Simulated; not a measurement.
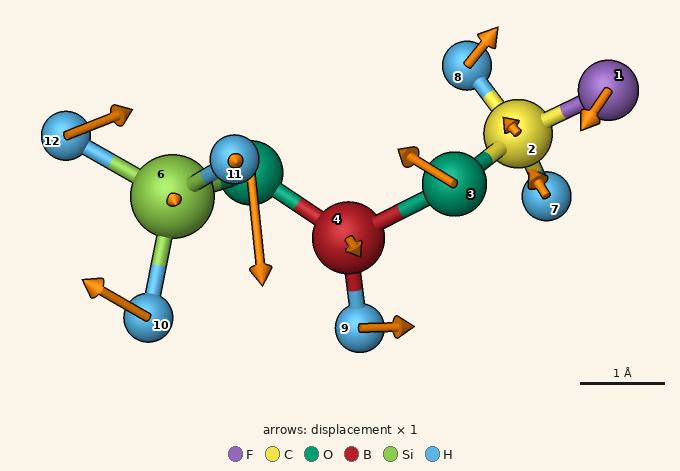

This is a relaxation of CH$_{6}$BFO$_{2}$Si (coarse preliminary run). The starting structure is drawn; orange arrows show the displacements, at their true length. The two geometries are superimposed by the best rigid fit.

A ball-and-stick model, seen at a tilt.

The start comes from a force field.

Level of theory: RKS PBE-D4/def2-SVP. Set-up: force threshold 0.03 eV/Å; at most 200 steps.

Q: Which element moves most?

A: Oxygen: up to 1.50 Å, against 1.04 Å for hydrogen.

Q: What did the optimiser do to the structure, and how much energy did it gain?

A: After 23 accepted moves (24 points after the start) the energy has fallen by 38.4 kcal/mol. The largest force component goes from 4.1 to 0.023 eV/Å. The line search rejected the trial step at point 18 of the run, counted from 0. The largest move after the best rigid fit is that of an O atom, 1.50 Å. By element the largest moves are O 1.50 Å, H 1.04 Å, F 0.68 Å, B 0.30 Å, C 0.29 Å, Si 0.19 Å. Near-neighbour distances that change, for instance: B–O 1.580 → 1.381 Å, B–H 1.163 → 1.217 Å, B–O 1.411 → 1.358 Å, C–F 1.326 → 1.373 Å. Among the angles between lasting bonds that change: B–O–Si 106.8° → 127.7°, C–O–B 107.0° → 121.0°, O–B–H 116.1° → 121.1°. Among other motions, groups turn about O–Si by about 120°, B–O by about 95°, C–O by about 90°. The run took 38 s on 4 threads of Arm Neoverse V1 (shared host).
